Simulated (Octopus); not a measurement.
# A workflow on CH4 (methane)

We compute energy and gradient (PZ81 LDA), then the polarisability (PZ81 LDA) of CH4 (methane). 

The results are computed with Octopus 16.4.

17 further runs of the same task are left out: 17 set aside as unsound or not needed.

## Step 1: The molecule

CH4: 5 atoms, total charge 0, spin state singlet. As SMILES, `C`. The coordinates come from a PBE0-D4/def2-TZVP relaxation.

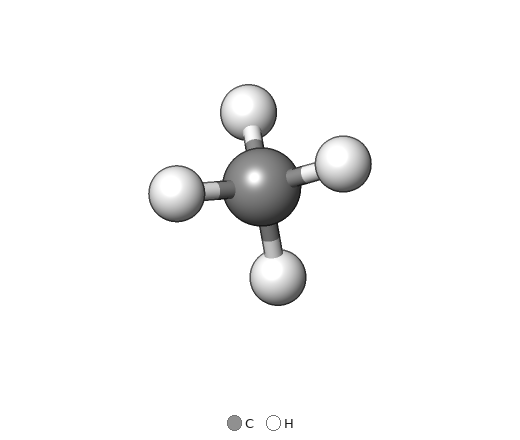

The structure, seen from a chosen angle (carbon grey, hydrogen white).

## Step 2: Energy and gradient at PZ81 LDA (scalar, in the pseudopotentials, pseudodojo_pbesol potentials, box margin 5 angstrom, extra states 0, grid spacing 0.22 angstrom, mix field default) (run 1)

On the command line:

```console
$ OMP_NUM_THREADS=1 octopus > gs.log
```

The program printed:

```text
Version                : 16.4
************************** Calculation Mode **************************
Input: [CalculationMode = gs]
Input: [SpinComponents = unpolarized]
******************************* Space ********************************
Octopus will run in 3 dimension(s).
Octopus will treat the system as periodic in 0 dimension(s).
Input: [AllElectronType = no]
Input: [PseudopotentialSet = pseudodojo_pbesol]
Reading Coordinates from Coordinates block
****************************** Species *******************************
  Species 'C'
    type             : pseudopotential
    file format      : UPF2
    valence charge   : 4.0
    atomic number    :   6
    form on file     : kleinman-bylander
    lmax             : 1
    llocal           : -1
    projectors per l : 2
    total projectors : 4
    application form : kleinman-bylander
    orbitals         :  4
    bound orbitals   :  4
  Species 'H'
    type             : pseudopotential
    file format      : UPF2
    valence charge   : 1.0
    atomic number    :   1
    form on file     : kleinman-bylander
    lmax             : 1
    llocal           : -1
    projectors per l : 2
    total projectors : 4
    application form : kleinman-bylander
    orbitals         :  1
    bound orbitals   :  1
These symmetry elements match no point group I know of. Sorry.
***************************** Symmetries *****************************
Symmetries have been disabled by SymmetriesCompute = false.
Input: [CurvMethod = curv_affine]
Input: [DerivativesStencil = stencil_star]
Input: [SmearingFunction = semiconducting]
Input: [SymmetrizeDensity = no]
******************************* States *******************************
Total electronic charge  =        8.000
Number of states         =        4
States block-size        =        4
************************** Parallelization ***************************
Info: Octopus will run in *serial*
******************************** Grid ********************************
Simulation Box:
  Type = minimum
  Radius  [A] =   5.000
Main mesh:
  Spacing [A] = ( 0.220, 0.220, 0.220)    volume/point [A^3] =      0.01065
  # inner mesh =      75454
  # total mesh =     109193
  Grid Cutoff [eV] =   776.921749    Grid Cutoff [Ry] =    57.102700
Input: [StatesPack = yes]
** Warning:
**   The XCFunctional that you selected does not match the one used
**   to generate the pseudopotentials.
Input: [StatesOrthogonalization = cholesky_serial]
**************************** Theory Level ****************************
Input: [TheoryLevel = kohn_sham]
Exchange-correlation:
  Exchange
    Slater exchange (LDA)
  Correlation
    Perdew & Zunger (Modified) (LDA)
****************************** Hartree *******************************
Input: [DressedOrbitals = no]
The chosen Poisson solver is 'interpolating scaling functions'
Input: [FilterPotentials = filter_TS]
Info: Pseudopotential for C
  Radii for localized parts:
    local part     =  1.1 A
    non-local part =  1.0 A
    orbitals       =  4.8 A
Info: Pseudopotential for H
  Radii for localized parts:
    local part     =  1.0 A
    non-local part =  0.8 A
    orbitals       =  4.6 A
Input: [RelativisticCorrection = non_relativistic]
Input: [DFTULevel = dft_u_none]
Input: [MagneticConstrain = 0]
****************** Approximate memory requirements *******************
Mesh
  global  :       0.8 MiB
  local   :       3.3 MiB
  total   :       4.2 MiB
States
  real    :       3.3 MiB (par_kpoints + par_states + par_domains)
  complex :       6.7 MiB (par_kpoints + par_states + par_domains)
Info: Generating external potential
      done.
Input: [InteractionTiming = timing_exact]
Info: Octopus initialization completed.
Info: Starting calculation mode.
Info: Allocating ground state wave-functions
      Block       1 contains       4 states:       1 -       4
Info: Ground-state allocation done.
Info: Could not find 'restart/gs' directory for restart.
Info: No restart information will be read.
** Warning:
**   Unable to read wavefunctions.
**   Starting from scratch!
**************************** Eigensolver *****************************
Input: [Eigensolver = cg]
Input: [Preconditioner = pre_filter]
Input: [PreconditionerFilterFactor = 0.5000]
Input: [SubspaceDiagonalization = standard]
Input: [MixField = potential] (what to mix during SCF cycles)
Input: [MixingScheme = broyden]
Info: Mixing uses    4 steps and restarts after   20 steps.
Input: [LCAOStart = lcao_states]
Input: [LCAOScaleFactor = 1.000]
Input: [LCAOMaximumOrbitalRadius = 10.58 A]
Info: Double-precision storage for     4 extra orbitals will be allocated.
Info: Unnormalized total charge =      7.999398
Info: Renormalized total charge =      8.000000
Info: Setting up Hamiltonian.
Info: Performing initial LCAO calculation with      8 orbitals.
Info: Getting Hamiltonian matrix elements.
Eigenvalues [eV]
 #st  Spin   Eigenvalue      Occupation
   1   --   -21.666056       2.000000
   2   --   -13.572474       2.000000
   3   --   -13.571902       2.000000
   4   --   -13.571581       2.000000
Info: Ground-state restart information will be written to 'restart/gs'.
Info: SCF using real wavefunctions.
Info: Starting SCF iteration.
*********************** SCF CYCLE ITER #    1 ************************
 etot  = -2.95709691E+02 abs_ev   =  8.23E+00 rel_ev   =  6.19E-02
 ediff =        1.09E+01 abs_dens =  2.53E+00 rel_dens =  3.17E-01
Converged eigenvectors: 0
#  State  Eigenvalue [eV]  Occupation    Error
      1      -22.725127    2.000000   ( 6.7E-02)
      2      -14.591880    2.000000   ( 8.0E-02)
      3      -14.589802    2.000000   ( 8.0E-02)
      4      -14.588489    2.000000   ( 8.0E-02)
                                                                     ^
*********************** SCF CYCLE ITER #    2 ************************
 etot  = -2.63897421E+02 abs_ev   =  2.11E+01 rel_ev   =  1.88E-01
 ediff =        1.17E+00 abs_dens =  5.11E-01 rel_dens =  6.38E-02
Converged eigenvectors: 0
#  State  Eigenvalue [eV]  Occupation    Error
      1      -19.874975    2.000000   ( 1.5E-02)
      2      -12.030828    2.000000   ( 1.4E-02)
      3      -12.028891    2.000000   ( 1.4E-02)
      4      -12.027470    2.000000   ( 1.4E-02)
                                                                     ^
[eigenvalue tables of the cycles between left out]
*********************** SCF CYCLE ITER #    3 ************************
 etot  = -2.17187562E+02 abs_ev   =  2.49E+01 rel_ev   =  2.85E-01
 ediff =        1.72E+00 abs_dens =  8.45E-01 rel_dens =  1.06E-01
*********************** SCF CYCLE ITER #    4 ************************
 etot  = -2.31154656E+02 abs_ev   =  7.89E+00 rel_ev   =  8.31E-02
 ediff =        5.13E-01 abs_dens =  2.97E-01 rel_dens =  3.72E-02
*********************** SCF CYCLE ITER #    5 ************************
 etot  = -2.30851625E+02 abs_ev   =  1.73E+00 rel_ev   =  1.86E-02
 ediff =        1.11E-02 abs_dens =  8.31E-02 rel_dens =  1.04E-02
*********************** SCF CYCLE ITER #    6 ************************
 etot  = -2.25448853E+02 abs_ev   =  2.93E+00 rel_ev   =  3.24E-02
 ediff =        1.99E-01 abs_dens =  9.52E-02 rel_dens =  1.19E-02
*********************** SCF CYCLE ITER #    7 ************************
 etot  = -2.26470608E+02 abs_ev   =  7.44E-01 rel_ev   =  8.17E-03
 ediff =        3.75E-02 abs_dens =  1.70E-02 rel_dens =  2.12E-03
*********************** SCF CYCLE ITER #    8 ************************
 etot  = -2.26635529E+02 abs_ev   =  5.40E-02 rel_ev   =  5.93E-04
 ediff =        6.06E-03 abs_dens =  6.28E-03 rel_dens =  7.85E-04
*********************** SCF CYCLE ITER #    9 ************************
 etot  = -2.26438912E+02 abs_ev   =  1.24E-01 rel_ev   =  1.37E-03
 ediff =        7.23E-03 abs_dens =  2.80E-03 rel_dens =  3.51E-04
*********************** SCF CYCLE ITER #   10 ************************
 etot  = -2.26462548E+02 abs_ev   =  1.17E-02 rel_ev   =  1.28E-04
 ediff =        8.69E-04 abs_dens =  7.73E-04 rel_dens =  9.66E-05
*********************** SCF CYCLE ITER #   11 ************************
 etot  = -2.26451066E+02 abs_ev   =  1.09E-02 rel_ev   =  1.19E-04
 ediff =        4.22E-04 abs_dens =  3.98E-04 rel_dens =  4.97E-05
*********************** SCF CYCLE ITER #   12 ************************
 etot  = -2.26487669E+02 abs_ev   =  1.64E-02 rel_ev   =  1.81E-04
 ediff =        1.35E-03 abs_dens =  9.83E-04 rel_dens =  1.23E-04
*********************** SCF CYCLE ITER #   13 ************************
 etot  = -2.26503889E+02 abs_ev   =  5.40E-03 rel_ev   =  5.93E-05
 ediff =        5.96E-04 abs_dens =  4.29E-04 rel_dens =  5.36E-05
*********************** SCF CYCLE ITER #   14 ************************
 etot  = -2.26498765E+02 abs_ev   =  2.98E-03 rel_ev   =  3.27E-05
 ediff =        1.88E-04 abs_dens =  9.13E-05 rel_dens =  1.14E-05
*********************** SCF CYCLE ITER #   15 ************************
 etot  = -2.26494484E+02 abs_ev   =  2.21E-03 rel_ev   =  2.43E-05
 ediff =        1.57E-04 abs_dens =  8.41E-05 rel_dens =  1.05E-05
*********************** SCF CYCLE ITER #   16 ************************
 etot  = -2.26496180E+02 abs_ev   =  9.58E-04 rel_ev   =  1.05E-05
 ediff =        6.23E-05 abs_dens =  3.48E-05 rel_dens =  4.35E-06
*********************** SCF CYCLE ITER #   17 ************************
 etot  = -2.26496575E+02 abs_ev   =  1.82E-04 rel_ev   =  2.00E-06
 ediff =        1.45E-05 abs_dens =  7.77E-06 rel_dens =  9.72E-07
*********************** SCF CYCLE ITER #   18 ************************
 etot  = -2.26496417E+02 abs_ev   =  3.99E-05 rel_ev   =  4.38E-07
 ediff =        5.81E-06 abs_dens =  5.81E-06 rel_dens =  7.27E-07
*********************** SCF CYCLE ITER #   19 ************************
 etot  = -2.26496515E+02 abs_ev   =  8.21E-05 rel_ev   =  9.02E-07
 ediff =        3.63E-06 abs_dens =  1.24E-06 rel_dens =  1.55E-07
*********************** SCF CYCLE ITER #   20 ************************
 etot  = -2.26496542E+02 abs_ev   =  1.55E-05 rel_ev   =  1.70E-07
 ediff =        9.90E-07 abs_dens =  4.39E-07 rel_dens =  5.49E-08
Converged eigenvectors: 0
#  State  Eigenvalue [eV]  Occupation    Error
      1      -17.115867    2.000000   ( 1.0E-07)
      2       -9.461226    2.000000   ( 3.3E-08)
      3       -9.460204    2.000000   ( 2.9E-08)
      4       -9.459349    2.000000   ( 4.8E-08)
                                                                     ^
Info: restarting mixing.
*********************** SCF CYCLE ITER #   21 ************************
 etot  = -2.26496536E+02 abs_ev   =  6.33E-06 rel_ev   =  6.95E-08
 ediff =        2.51E-07 abs_dens =  1.16E-07 rel_dens =  1.45E-08
Converged eigenvectors: 0
#  State  Eigenvalue [eV]  Occupation    Error
      1      -17.115867    2.000000   ( 2.9E-08)
      2       -9.461226    2.000000   ( 2.3E-08)
      3       -9.460203    2.000000   ( 1.9E-08)
      4       -9.459348    2.000000   ( 2.8E-08)
                                                                     ^
Info: SCF converged in   21 iterations
** Warning:
**   Some of the states are not fully converged!
Info: Number of matrix-vector products:        524
Octopus emitted 3 warnings.
```

Wall time 4.8 s (1 thread of Intel Xeon Platinum 8488C (Sapphire Rapids), shared host); peak memory 0.086 GiB.

(Part 1 of 2 ends here.)
